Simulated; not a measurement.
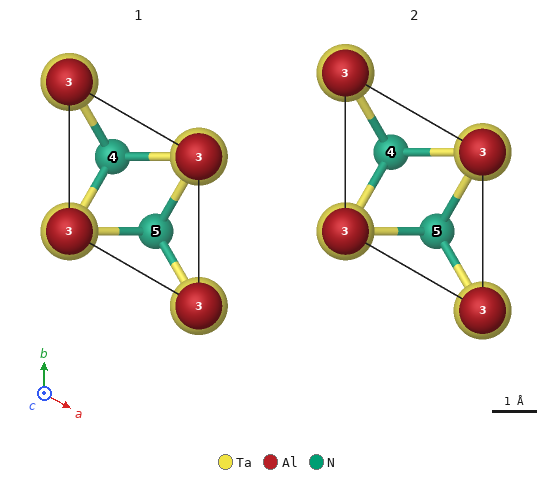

Two geometries of a crystal of Ta2AlN2 (a generated structure, set up in P6/mmm) (coarse preliminary run), drawn at one scale. One is the start of a relaxation, the other its converged end. Style: ball-and-stick. Shown: the cell of the calculation, along the c axis.

All numbers below come from DFT PBE, scalar-relativistic, plane waves, PAW. Set-up: plane-wave cutoff 420 eV; k-point mesh 6 × 6 × 2; occupations gaussian; smearing width 0.1 eV; no spin polarisation; cell and atoms relaxed; force threshold 0.04 eV/Å; at most 70 steps.

> Which geometry has the lower energy?

Structure 1 is the relaxed one. The largest moves relative to the cell, 0.15 Å, are those of Ta atoms. N and Al stay in place. The volume changes by −9.1 %, with a = b 3.610 → 3.406 Å (−5.6 %), c 7.642 → 7.799 Å (+2.1 %). Some distances before and after: Ta–Ta 2.709 → 2.466 Å, Al–Ta 2.466 → 2.667 Å, N–Ta 2.486 → 2.321 Å. The space group stays P6/mmm (No. 191). The energy falls by 316 meV per atom in 4 accepted moves (5 points after the start). Largest force component: 5.6 eV/Å at the start, 0.011 eV/Å at the end. The pressure goes from −13.75 to −0.26 GPa. The SCF was repeated once at an unchanged geometry on a basis and grid sized afresh for the cell, which shifted the energy by 1.0 meV per atom at most.

Limits of the set-up: the k-point mesh may be coarse for a cell with partly filled bands.

Time and hardware: the PBE cell relaxation behind this (5 atoms in its input) needed 13 s (wall time) on one thread of Intel Xeon at 2.7 GHz, with a peak memory of 0.38 GiB. Command: `dft run input.yaml --threads 1 --pin off --max-ram 2560MiB --backend cpu --events-out ev --progress --plain --runs-dir out`. The host was shared, and the program was a development build.
